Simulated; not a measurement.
# Gaps and decay in AlN/GaN stacks

Aim: gap, minibands and decay constants of AlN/GaN superlattices of several periods. The crystals are AlN zinc blende(111) and GaN zinc blende(111), on a common net of side 3.164 Å (+1.7 % and -1.7 % against typed lattice constants near PBE's). Layer spacings come from each crystal relaxed along the normal on that net, and the joins take bond lengths estimated from both crystals. The stacks are then relaxed. The first steps treat the bulk crystals alone.

Method: PBE DFT, plane waves, PAW files, in the first sound run; inputs show where later runs differ.

### 1. Starting point

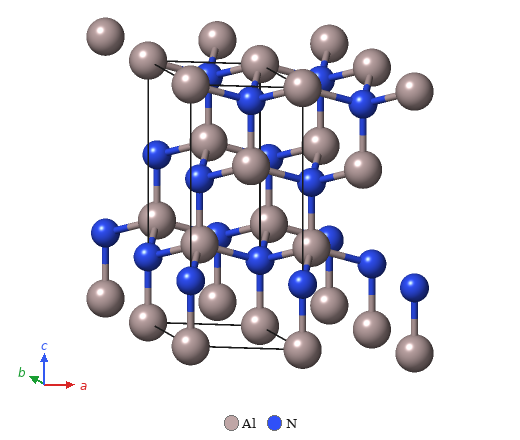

Start, viewed slightly off an axis; aluminium light grey, nitrogen blue. 2×2×1 cells are drawn. Bonds to atoms that aren't drawn are left out. Some periodic images of atoms are drawn too.

### 2. Relaxing along the normal, strain 0.0169, crystal AlN zinc blende(111)

The crystal is held to the common net and relaxed along the normal.

The input, input.yaml:

```yaml
crystal:
  lattice:
    - [3.164, 0.0, 0.0]
    - [-1.582, 2.7401043776, 0.0]
    - [0.0, 0.0, 7.5306101583]
  atoms:
    - { symbol: Al, position: [0.0, 0.0, 0.0] }
    - { symbol: "N", position: [0.0, 0.0, 0.25] }
    - { symbol: Al, position: [0.3333333333, 0.6666666667, 0.3333333333] }
    - { symbol: "N", position: [0.3333333333, 0.6666666667, 0.5833333333] }
    - { symbol: Al, position: [0.6666666667, 0.3333333333, 0.6666666667] }
    - { symbol: "N", position: [0.6666666667, 0.3333333333, 0.9166666667] }
kpoints:
  mp_grid: { grid: [8, 8, 4] }
scf:
  occupations: { method: fixed }
  max_iter: 120
hamiltonian:
  xc: pbe
output: {}
relax:
  f_tol: 0.01
  max_steps: 40
  cell: { fix: [a, b, angles] }
```

Started as:

```console
> dft run input.yaml --threads 4 --pin off --max-ram 10240MiB --backend cpu --events-out ev --progress --plain --runs-dir out
```

Numbers of over 12 decimals in the logs are rounded to 6 here.

What it wrote:

```text
Engine: dft, x86_64-unknown-linux-gnu
Pseudopotentials: kind: paw
Pseudopotential: Al, paw, valence charge 3, recommended cutoff 420 eV (normal), Al.paw
Pseudopotential: N, paw, valence charge 5, recommended cutoff 420 eV (normal), N.paw
Functional definition: PBE
  parameter kappa = 0.804
  parameter beta = 0.066725
  exchange = pbe_x(kappa = kappa, mu = beta*pi^2/3)
  correlation = pbe_c(beta = beta)
Crystal: 6 atoms, lattice volume = 65.288 Å³
Basis set: ecut = 420 eV, 1261 PW (Γ), exchange–correlation on 48×48×108 points (8 copies of the dense FFT grid, shifted against one another)
Bands: 18, of which v1, the nominal top of the filled ones, is band 12 counted from 1 (11 counted from 0)
Symmetry: 18 space group operations
Space group: R3m (ITA 160), of the structure as read, at distance tolerance 4.0e-5 Å
k-points: 35 of 256 (time reversal used)
Non-local potential: Al, projectors of the file, l = 0: 2, l = 1: 2, l = 2: 1
Non-local potential: N, projectors of the file, l = 0: 2, l = 1: 2, l = 2: 1
PAW form: soft (Blöchl's): semilocal exchange-correlation on the pseudo side does not see the compensation charge
PAW one-centre angular grid: Al, 110 points (default); XC on 64 Gauss nodes
PAW one-centre angular grid: N, 110 points (default); XC on 64 Gauss nodes
Initial density: superposition of atomic densities (neutral atoms: chi_scale 0, normalization atom), corrected by the library's trained network
Initial wavefunctions: pseudopotential atomic-orbital guess
Functional: x = pbe(κ = 0.804, μ = 0.219515), c = pbe(β = 0.066725)
SCF iter   1: F=—  HF=-2772.572701 eV  |F-HF|=—  |Δ(HF+E_count)|=         —  Δρ=7.49e-4  dr2=1.46e-4  ethr=1.77e-3  ⟨swp⟩=4.9  Hψ=3006  notcnv=0  defer=130
preconditioner: auto → none  [insulator: Δε(μ)=3.209 eV  Ē_g=12.845 eV  n_scr=10 (ndim 8)  ℏωp=22.5 eV  f_vac=0.000  ε∞_Penn≈4.1]
SCF iter   2: F=—  HF=-2772.573111 eV  |F-HF|=—  |Δ(HF+E_count)|=   4.10e-4  Δρ=3.48e-4  dr2=3.31e-5  ethr=6.09e-7  ⟨swp⟩=2.1  Hψ=1394  notcnv=0  defer=136
SCF iter   3: F=—  HF=-2772.572814 eV  |F-HF|=—  |Δ(HF+E_count)|=   2.97e-4  Δρ=1.91e-4  dr2=1.84e-5  ethr=1.38e-7  ⟨swp⟩=2.0  Hψ=995  notcnv=0  defer=85
automatic band count: iteration 3 solves 17 bands in place of 18: the levels show a gap, and the empty bands left out lie too high to hold charge; the band table lists the bands solved (type scf.n_extra_bands for more)
SCF iter   4: F=—  HF=-2772.572812 eV  |F-HF|=—  |Δ(HF+E_count)|=   1.72e-6  Δρ=2.17e-5  dr2=1.39e-7  ethr=7.65e-8  ⟨swp⟩=2.1  Hψ=889  notcnv=0  defer=91
iter 5 did not close the SCF: its close was put off for the readings that it lacked (scf_convergence_deferred on its scf_iter line)
SCF iter   5: F=-2772.572812 eV  HF=-2772.572812 eV  |F-HF|=3.37e-8  |Δ(HF+E_count)|=   1.78e-7  Δρ=8.78e-6  dr2=2.06e-8  ethr=5.79e-10  ⟨swp⟩=2.9  Hψ=1014  notcnv=0  defer=95
SCF iter   6: F=-2772.572812 eV  HF=-2772.572812 eV  |F-HF|=1.31e-10  |Δ(HF+E_count)|=   3.76e-8  Δρ=5.42e-7  dr2=7.76e-11  ethr=8.57e-11  ⟨swp⟩=1.8  Hψ=1769  notcnv=0
SCF 1 converged in 6 iterations: F = -2772.572812 eV  dr2 = 7.76e-11
  greatest PAW one-centre occupation: 0.786 electrons in one spin orbital (limit 2), on the N atom at site 5 (counted from 0), in its partial waves of l = 0
relax step   1: F+E_penalty+E_count = -2772.57281201 eV  Δ(F+E_penalty+E_count) = +0.000e0 eV  max|allowed force component| = 2.702e-1 eV/Å  Δτ_max = 0.0000 Å  P = -3.411 GPa  Ω = 65.288 Å³  fix = [a, b, alpha, beta, gamma]  reactions: a -7.346, b -7.346 GPa  (6 SCF iters, dr2 threshold 1.00e-7 eV, accepted)
Crystal: 6 atoms, lattice volume = 65.566 Å³
Initial density: handed on by an earlier stage of this run
Initial wavefunctions: those handed on with the density
iter 1 solved again at ethr=3.68e-6 eV; its pass at ethr=3.10e-3 eV (dr2=8.83e-4 eV) is discarded
SCF iter   1: F=—  HF=-2772.579357 eV  |F-HF|=—  |Δ(HF+E_count)|=         —  Δρ=1.23e-3  dr2=1.01e-3  ethr=3.68e-6  ⟨swp⟩=2.4  Hψ=2788  notcnv=0  defer=30
automatic band count: iteration 1 solves 15 bands in place of 18: the levels show a gap, and the empty bands left out lie too high to hold charge; the band table lists the bands solved (type scf.n_extra_bands for more)
preconditioner: auto → none  [insulator: Δε(μ)=3.193 eV  Ē_g=11.083 eV  n_scr=10 (ndim 8)  ℏωp=22.5 eV  f_vac=0.000  ε∞_Penn≈5.1]
SCF iter   2: F=—  HF=-2772.579062 eV  |F-HF|=—  |Δ(HF+E_count)|=   2.94e-4  Δρ=5.47e-4  dr2=1.37e-4  ethr=3.68e-6  ⟨swp⟩=2.0  Hψ=990  notcnv=0  defer=30
SCF iter   3: F=—  HF=-2772.578613 eV  |F-HF|=—  |Δ(HF+E_count)|=   4.49e-4  Δρ=1.67e-4  dr2=1.34e-5  ethr=5.73e-7  ⟨swp⟩=2.0  Hψ=880  notcnv=0
SCF iter   4: F=—  HF=-2772.578609 eV  |F-HF|=—  |Δ(HF+E_count)|=   3.99e-6  Δρ=4.53e-5  dr2=8.43e-7  ethr=5.60e-8  ⟨swp⟩=2.0  Hψ=945  notcnv=0
SCF iter   5: F=-2772.578609 eV  HF=-2772.578609 eV  |F-HF|=5.94e-9  |Δ(HF+E_count)|=   1.24e-7  Δρ=6.08e-6  dr2=1.32e-8  ethr=2.50e-9  ⟨swp⟩=4.0  Hψ=1778  notcnv=0
SCF 2 converged in 5 iterations: F = -2772.578609 eV  dr2 = 1.32e-8
relax step   2: F+E_penalty+E_count = -2772.57860897 eV  Δ(F+E_penalty+E_count) = -5.797e-3 eV  max|allowed force component| = 2.026e-1 eV/Å  Δτ_max = 0.0006 Å  P = -4.255 GPa  Ω = 65.566 Å³  energy of the carried Pulay correction = -8.258e-4 eV  fix = [a, b, alpha, beta, gamma]  reactions: a -7.505, b -7.505 GPa  (5 SCF iters, dr2 threshold 6.00e-7 eV, accepted)
Crystal: 6 atoms, lattice volume = 65.784 Å³
iter 1 solved again at ethr=4.70e-6 eV; its pass at ethr=3.10e-3 eV (dr2=1.13e-3 eV) is discarded
SCF iter   1: F=—  HF=-2772.583477 eV  |F-HF|=—  |Δ(HF+E_count)|=         —  Δρ=1.42e-3  dr2=1.32e-3  ethr=4.70e-6  ⟨swp⟩=2.9  Hψ=2830  notcnv=0  defer=30
automatic band count: iteration 1 solves 15 bands in place of 18: the levels show a gap, and the empty bands left out lie too high to hold charge; the band table lists the bands solved (type scf.n_extra_bands for more)
preconditioner: auto → none  [insulator: Δε(μ)=3.179 eV  Ē_g=11.064 eV  n_scr=10 (ndim 8)  ℏωp=22.4 eV  f_vac=0.000  ε∞_Penn≈5.1]
SCF iter   2: F=—  HF=-2772.583013 eV  |F-HF|=—  |Δ(HF+E_count)|=   4.63e-4  Δρ=5.44e-4  dr2=1.40e-4  ethr=4.70e-6  ⟨swp⟩=2.0  Hψ=976  notcnv=0  defer=30
SCF iter   3: F=—  HF=-2772.582572 eV  |F-HF|=—  |Δ(HF+E_count)|=   4.42e-4  Δρ=2.11e-4  dr2=2.46e-5  ethr=5.84e-7  ⟨swp⟩=2.0  Hψ=905  notcnv=0
SCF iter   4: F=—  HF=-2772.582565 eV  |F-HF|=—  |Δ(HF+E_count)|=   6.35e-6  Δρ=5.08e-5  dr2=6.23e-7  ethr=1.02e-7  ⟨swp⟩=2.0  Hψ=853  notcnv=0
SCF iter   5: F=-2772.582565 eV  HF=-2772.582565 eV  |F-HF|=2.93e-9  |Δ(HF+E_count)|=   2.44e-8  Δρ=3.55e-6  dr2=5.13e-9  ethr=2.50e-9  ⟨swp⟩=4.0  Hψ=1737  notcnv=0
SCF 3 converged in 5 iterations: F = -2772.582565 eV  dr2 = 5.13e-9
relax step   3: F+E_penalty+E_count = -2772.58256525 eV  Δ(F+E_penalty+E_count) = -3.956e-3 eV  max|allowed force component| = 5.721e-2 eV/Å  Δτ_max = 0.0039 Å  P = -4.949 GPa  Ω = 65.784 Å³  energy of the carried Pulay correction = -1.472e-3 eV  fix = [a, b, alpha, beta, gamma]  reactions: a -7.442, b -7.442 GPa  (5 SCF iters, dr2 threshold 6.00e-7 eV, accepted)
[...]
relax step   4: F+E_penalty+E_count = -2772.58309787 eV  Δ(F+E_penalty+E_count) = -5.326e-4 eV  max|allowed force component| = 3.187e-4 eV/Å  Δτ_max = 0.0024 Å  P = -4.856 GPa  Ω = 65.741 Å³  energy of the carried Pulay correction = -1.344e-3 eV  fix = [a, b, alpha, beta, gamma]  reactions: a -7.286, b -7.286 GPa  (4 SCF iters, dr2 threshold 2.05e-7 eV, accepted)
[...]
relax step   5: F+E_penalty+E_count = -2772.58441295 eV  Δ(F+E_penalty+E_count) = -1.315e-3 eV  max|allowed force component| = 4.727e-4 eV/Å  Δτ_max = 0.0000 Å  P = -4.818 GPa  Ω = 65.741 Å³  fix = [a, b, alpha, beta, gamma]  reactions: a -7.270, b -7.270 GPa  stress off target by 8.58e-2 GPa on what of the cell is left free  SCF on the basis re-selected at this cell (its energy is not comparable with the rows above)  (5 SCF iters)
[...]
relax step   6: F+E_penalty+E_count = -2772.58437584 eV  Δ(F+E_penalty+E_count) = +3.711e-5 eV  max|allowed force component| = 4.739e-6 eV/Å  Δτ_max = 0.0001 Å  P = -4.854 GPa  Ω = 65.754 Å³  energy of the carried Pulay correction = -4.063e-5 eV  fix = [a, b, alpha, beta, gamma]  reactions: a -7.281, b -7.281 GPa  (4 SCF iters, dr2 threshold 1.84e-8 eV, accepted)
iter 1 solved again at ethr=1.24e-8 eV; its pass at ethr=3.10e-3 eV (dr2=2.98e-6 eV) is discarded
SCF iter   1: F=—  HF=-2772.584800 eV  |F-HF|=—  |Δ(HF+E_count)|=         —  Δρ=6.86e-6  dr2=1.39e-8  ethr=1.24e-8  ⟨swp⟩=3.1  Hψ=4711  notcnv=0  defer=137
preconditioner: auto → none  [insulator: Δε(μ)=3.180 eV  Ē_g=12.788 eV  n_scr=10 (ndim 8)  ℏωp=22.4 eV  f_vac=0.000  ε∞_Penn≈4.1]
SCF iter   2: F=—  HF=-2772.584401 eV  |F-HF|=—  |Δ(HF+E_count)|=   3.98e-4  Δρ=4.37e-6  dr2=8.88e-9  ethr=5.78e-11  ⟨swp⟩=3.1  Hψ=1256  notcnv=0  defer=110
SCF iter   3: F=—  HF=-2772.584401 eV  |F-HF|=—  |Δ(HF+E_count)|=  9.82e-10  Δρ=2.40e-6  dr2=1.58e-9  ethr=3.70e-11  ⟨swp⟩=2.3  Hψ=938  notcnv=0  defer=110
SCF iter   4: F=—  HF=-2772.584401 eV  |F-HF|=—  |Δ(HF+E_count)|=  4.06e-10  Δρ=1.49e-6  dr2=6.04e-10  ethr=6.57e-12  ⟨swp⟩=1.0  Hψ=574  notcnv=0  defer=110
SCF iter   5: F=-2772.584401 eV  HF=-2772.584401 eV  |F-HF|=9.09e-13  |Δ(HF+E_count)|=  3.02e-10  Δρ=4.52e-8  dr2=4.17e-13  ethr=1.00e-12  ⟨swp⟩=2.2  Hψ=2233  notcnv=0
SCF 7 converged in 5 iterations: F = -2772.584401 eV  dr2 = 4.17e-13
relax step   7: F+E_penalty+E_count = -2772.58440133 eV  Δ(F+E_penalty+E_count) = -2.549e-5 eV  max|allowed force component| = 8.382e-6 eV/Å  Δτ_max = 0.0000 Å  P = -4.853 GPa  Ω = 65.754 Å³  fix = [a, b, alpha, beta, gamma]  reactions: a -7.281, b -7.281 GPa  stress off target by 2.14e-3 GPa on what of the cell is left free  SCF on the basis re-selected at this cell (its energy is not comparable with the rows above)  (5 SCF iters)
basis re-selected at this cell: Δ(F+E_penalty+E_count) = -2.549e-5 eV, ΔP = +0.000 GPa vs the last step (what re-selecting the basis moved, of the pressure what is left beyond the Pulay correction that the steps carried, after the strain that the cell walked since its last selection, with what the two solves' SCF thresholds leave and, on support functions, any second-order correction that the steps lacked; it is no m [...]
SCF converged after 5 iterations
Free energy (F): -2772.584401 eV
Harris-Foulkes:  -2772.584401 eV  (|F-HF|=9.09e-13)
Internal energy: -2772.584401 eV  (E = F + TS)
E sigma→0 (E₀):  -2772.584401 eV
Fermi energy:    6.562182 eV
--- Per-component energies (eV) ---
  E_band       = 35.914103
  E_kinetic    = 471.902441
  E_local      = -682.299747  (includes V_loc(G=0)·N_el)
  E_nonlocal   = 165.220563
  E_hartree    = 235.674515
  E_xc         = -303.613674
  E_vxc        = -321.421802  (∫ρ·V_xc dr)
  E_paw        = -1784.565549  (= ΣΔE_a)
  E_vpaw       = -68.836669  (= ΣTr[D̂ρ^β])
  E_aug_tail   = 0.000294  (compensation charges beyond the density's cutoff)
  E_ewald      = -874.903245
  E_smearing   = -0.000000  (= −TS)
  E_closure    = -0.000000  (closes the sum)
  Σ components = -2772.584401   (vs F -2772.584401, Δ=0.00e0)
--- Forces (eV/Å), atoms counted from 1 ---
  atom   1  Al     0.00000000    -0.00000000    -0.00000386
  atom   2  N     -0.00000000     0.00000000     0.00001290
  atom   3  Al     0.00000000    -0.00000000    -0.00000386
  atom   4  N     -0.00000000     0.00000000     0.00001290
  atom   5  Al     0.00000000    -0.00000000    -0.00000386
  atom   6  N     -0.00000000     0.00000000     0.00001290
  max |Σ_I F_I| component: 2.71e-5 eV/Å
--- Stress (GPa, compression-positive) ---
       -7.281187       0.000000       0.000000
        0.000000      -7.281187      -0.000000
        0.000000      -0.000000       0.002142
  P = ⅓ Tr σ = -4.8534 GPa (-48.534 kbar)
--- Relaxed structure (5 steps of the walk, 5 accepted, 2 SCFs on fresh bases) ---
  F+E_penalty+E_count = -2772.58440133 eV   max|allowed force component| = 8.382e-6 eV/Å   (the final SCF, on the basis selected at the relaxed cell)
  cell:  # Å, volume = 65.7543 Å³
    - [3.164000, 0, 0]
    - [-1.582000, 2.740104, 0]
    - [0, 0, 7.584393]
  atoms:
    - { symbol: Al, position: [-1.5978370221801138e-19, 0, -0.000907026] }
    - { symbol: N, position: [1.5978370221801136e-19, 0, 0.250907] }
    - { symbol: Al, position: [0.333333, 0.666667, 0.332426] }
    - { symbol: N, position: [0.333333, 0.666667, 0.584240] }
    - { symbol: Al, position: [0.666667, 0.333333, 0.665760] }
    - { symbol: N, position: [0.666667, 0.333333, 0.917574] }
```

The job ended after 5.7 s (4 threads of Intel Xeon Platinum 8488C (Sapphire Rapids), shared host; peak memory 0.42 GiB; 19 s of CPU time).

Relaxation path:

```
step  energy less that of the first step (eV)  largest force component (eV/Å)  pressure (GPa)  volume (Å³)
   1                                   0.0000                          0.2702           -3.41        65.29
   2                                  -0.0058                          0.2026           -4.26        65.57
   3                                  -0.0098                          0.0572           -4.95        65.78
   4                                  -0.0103                          0.0003           -4.86        65.74
  5*                                  -0.0116                          0.0005           -4.82        65.74
   6                                  -0.0116                          0.0000           -4.85        65.75
  7*                                  -0.0116                          0.0000           -4.85        65.75
```

Relaxation steps marked * repeat the geometry before them on a plane-wave basis chosen anew for their cell, so energy and pressure can jump there.

Forces are held to the 18 operations that the run works with; a distortion that breaks them can't arise in this run.

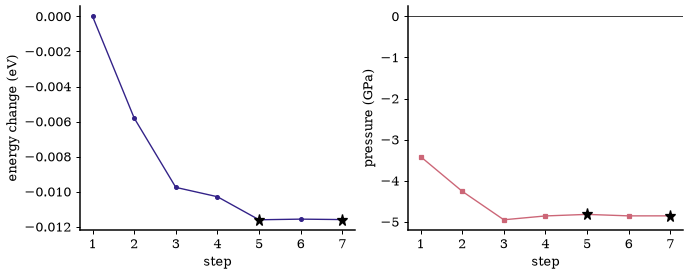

Energy and pressure along the relaxation. Stars mark steps on a basis chosen anew.

```
conventional cell, symmetrised  before  after  change
                         a (Å)   3.164  3.164  +0.0 %
                         b (Å)   3.164  3.164  +0.0 %
                         c (Å)   7.531  7.584  +0.7 %
              volume (Å³/atom)   10.88  10.96  +0.7 %
```

The relaxed structure:

```xyz
6
Lattice="3.1640 0.0000 0.0000 -1.5820 2.7401 0.0000 0.0000 0.0000 7.5844" Properties=species:S:1:pos:R:3 pbc="T T T"
Al    0.0000    0.0000   -0.0069
N     0.0000    0.0000    1.9030
Al    0.0000    1.8267    2.5213
N     0.0000    1.8267    4.4311
Al    1.5820    0.9134    5.0494
N     1.5820    0.9134    6.9592
```

Numbers from this step:

```yaml
free_energy: -2772.5844 eV
fermi_energy: 6.562 eV
pressure: -4.853 GPa
```

### 3. The bulk crystal and its band edges, strain 0.0169, crystal AlN zinc blende(111)

The band edges of this cell are searched, off the mesh as well.

The input, input.yaml:

```yaml
crystal:
  lattice:
    - [3.164, 0.0, 0.0]
    - [-1.582, 2.7401043776, 0.0]
    - [0.0, 0.0, 7.5843933652]
  atoms:
    - { symbol: Al, position: [0.0, 0.0, -0.0009070262] }
    - { symbol: "N", position: [0.0, 0.0, 0.2509070262] }
    - { symbol: Al, position: [0.3333333333, 0.6666666667, 0.3324263072] }
    - { symbol: "N", position: [0.3333333333, 0.6666666667, 0.5842403595] }
    - { symbol: Al, position: [0.6666666667, 0.3333333333, 0.6657596405] }
    - { symbol: "N", position: [0.6666666667, 0.3333333333, 0.9175736928] }
kpoints:
  mp_grid: { grid: [12, 12, 4] }
  band_path: { path: [VBM, CBM], npoints: 24 }
scf:
  occupations: { method: fixed }
  max_iter: 120
hamiltonian:
  xc: pbe
output:
  eigenvalues: true
checkpoint:
  write: AlN.run
  compress: false
  write_wavefunctions: false
```

What it wrote:

```text
[...]
Crystal: 6 atoms, lattice volume = 65.754 Å³
Basis set: ecut = 420 eV, 1261 PW (Γ)
Bands: 18, of which v1, the nominal top of the filled ones, is band 12 counted from 1 (11 counted from 0)
Symmetry: 18 space group operations
[...]
k-points: 69 of 576 (time reversal used)
[...]
SCF iter   1: F=—  HF=-2772.584549 eV  |F-HF|=—  |Δ(HF+E_count)|=         —  Δρ=7.21e-4  dr2=1.31e-4  ethr=1.77e-3  ⟨swp⟩=4.9  Hψ=5926  notcnv=0  defer=255
[...]
SCF iter   6: F=-2772.585089 eV  HF=-2772.585089 eV  |F-HF|=9.82e-11  |Δ(HF+E_count)|=   2.82e-8  Δρ=4.55e-7  dr2=5.54e-11  ethr=7.25e-11  ⟨swp⟩=6.2  Hψ=5871  notcnv=0
SCF 1 converged in 6 iterations: F = -2772.585089 eV  dr2 = 5.54e-11
[...]
NSCF: frozen V_eff on 34 k-points
[...]
SCF converged after 6 iterations
Free energy (F): -2772.585089 eV
[...]
Internal energy: -2772.585089 eV  (E = F + TS)
E sigma→0 (E₀):  -2772.585089 eV
Fermi energy:    6.562132 eV
[...]
--- Band table (eV; the first three rows and the last of 69) ---
  k-point 0: bands = [... 8 lower, 6.0011, 6.4005, 6.4005, 6.5621, 10.1869, 12.8928, 12.8928, 16.5339, ... 2 higher]
  k-point 1: bands = [... 8 lower, 6.1245, 6.1245, 6.3606, 6.3606, 10.6771, 12.3858, 13.1397, 16.1278, ... 2 higher]
  k-point 2: bands = [... 8 lower, 6.2571, 6.2571, 6.2571, 6.2571, 11.5903, 11.5903, 13.2108, 15.9823, ... 2 higher]
  k-point 68: bands = [... 8 lower, 3.6519, 4.9086, 4.9086, 4.9086, 12.8413, 12.8413, 12.8413, 16.2439, ... 2 higher]
```

The job ended after 4.6 s (4 threads; peak memory 0.41 GiB).

This step gave:

* free energy: -2772.5851 eV
* gap on the k-mesh: 3.180 eV
* gap on path: 3.180 eV, by band count; negative where bands overlap
* edge places on path: 0, 1.147 1/A along the path

The electronic bands at the labelled points (eV, zero at the Fermi level (highest filled level under fixed occupations); v1 is the highest filled band, c1 the lowest empty one):

```
point     v4     v3     v2     v1    c1    c2    c3
  VBM  -0.56  -0.16  -0.16   0.00  3.62  6.33  6.33
  CBM  -1.59  -1.59  -0.98  -0.98  3.18  6.82  6.82
```

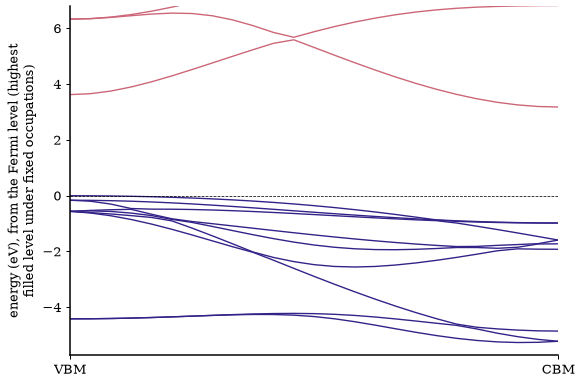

Electronic bands along the path; lines of filled and empty bands in two colours.

The searched edges give 3.18 eV, as on the mesh.

(Continued in part 2 of 5.)

[Logs are printed without paths, hosts, clocks, repeated set-up lines and the standing remarks that a program may print on its own settings, such as how far it seeks lower states.]

[Hosts, paths, dates, database ids (printed as entryN), source tags and the programs' standing remarks are cut or masked in the printed files.]
